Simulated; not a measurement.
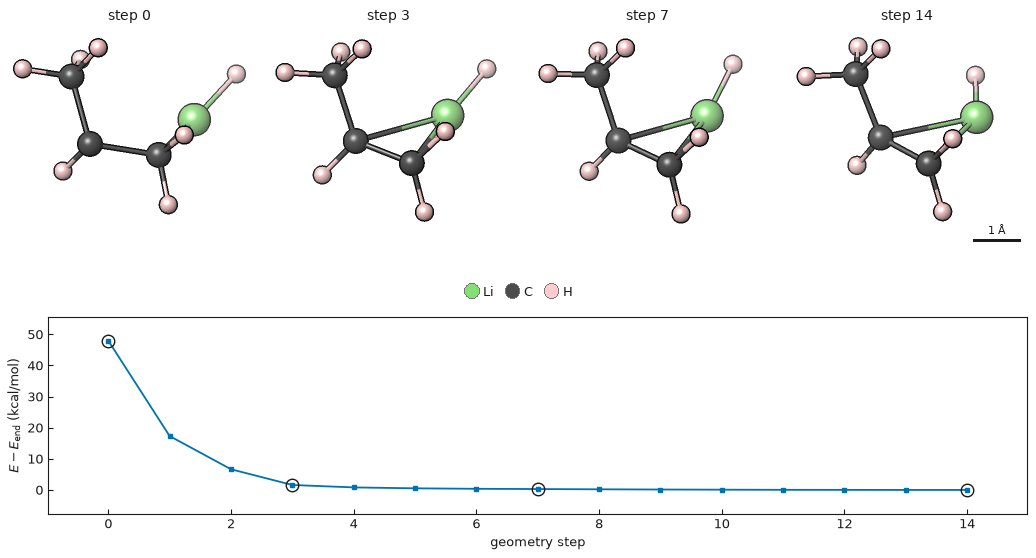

Frames of a relaxation of C3H7Li, marked on the history of the run. A ball-and-stick model, seen at a tilt.



These are results of RKS PBE-D4/def2-SVP, not measurements.

Input file:
```yaml
crystal:
  periodic: [false, false, false]
  atoms:
    - {symbol: Li, position_ang: [-2.293591, 0.619862, 0.798164]}
    - {symbol: C, position_ang: [-0.511060, 1.172541, 0.110722]}
    - {symbol: C, position_ang: [0.310216, 0.087499, -0.582913]}
    - {symbol: C, position_ang: [0.441921, -1.184151, 0.241977]}
    - {symbol: H, position_ang: [-0.606959, 2.039071, -0.559931]}
    - {symbol: H, position_ang: [0.068170, 1.553011, 0.968629]}
    - {symbol: H, position_ang: [-3.370932, 0.299574, 1.922821]}
    - {symbol: H, position_ang: [-0.147269, -0.170115, -1.546987]}
    - {symbol: H, position_ang: [0.876566, -0.965856, 1.223042]}
    - {symbol: H, position_ang: [1.072991, -1.936836, -0.241502]}
    - {symbol: H, position_ang: [-0.540533, -1.643000, 0.418949]}
basis:
  gaussian: {orbitals: def2-SVP}
hamiltonian: {xc: pbe, dispersion: d4}
relax: {f_tol: 0.03, max_steps: 250}
```

Launched with:
```bash
dft run in.yaml --threads 2 --pin off --events-out ev --progress --plain --max-ram 4352MiB
```

> Describe the path.

H7 moves most after the best rigid fit: 0.87 Å. Largest moves by element: H 0.87 Å, C 0.54 Å, Li 0.24 Å. Near-neighbour distances that change, for instance: Li1–C3 2.995 → 2.473 Å, Li1–C2 1.989 → 2.406 Å, C2–C3 1.527 → 1.355 Å, Li1–C4 3.324 → 3.155 Å. Bond angles that change, for instance: Li1–C2–C3 116.2° → 76.6°, C3–C2–H6 108.4° → 121.3°, C2–C3–C4 113.2° → 126.1°. Among other motions, torsion angles change about Li1–C2 by about 105°. Over 14 geometry steps the energy falls by 48.0 kcal/mol. Largest force component: 5.7 eV/Å at the start, 0.026 eV/Å at the end. Cost: 19 s on 2 threads of AMD EPYC 7B13 (shared host). From step 0 to 3: C2 moves most (0.38 Å), energy −46.4 kcal/mol. From step 3 to 7: H6 moves most (0.33 Å), energy −1.31 kcal/mol. From step 7 to 14: H7 moves most (0.46 Å), energy −0.29 kcal/mol.

| step | E − E(0), kcal/mol | largest force component, eV/Å |
| --- | --- | --- |
| 0 | 0.00 | 5.7247 |
| 1 | -30.67 | 3.6547 |
| 2 | -41.34 | 1.7326 |
| 3 | -46.40 | 0.6900 |
| 4 | -47.18 | 0.1625 |
| 5 | -47.47 | 0.1613 |
| 6 | -47.62 | 0.0713 |
| 7 | -47.70 | 0.1083 |
| 8 | -47.78 | 0.1063 |
| 9 | -47.85 | 0.0832 |
| 10 | -47.91 | 0.0590 |
| 11 | -47.95 | 0.0888 |
| 12 | -47.97 | 0.0895 |
| 13 | -47.99 | 0.0368 |
| 14 | -47.99 | 0.0255 |
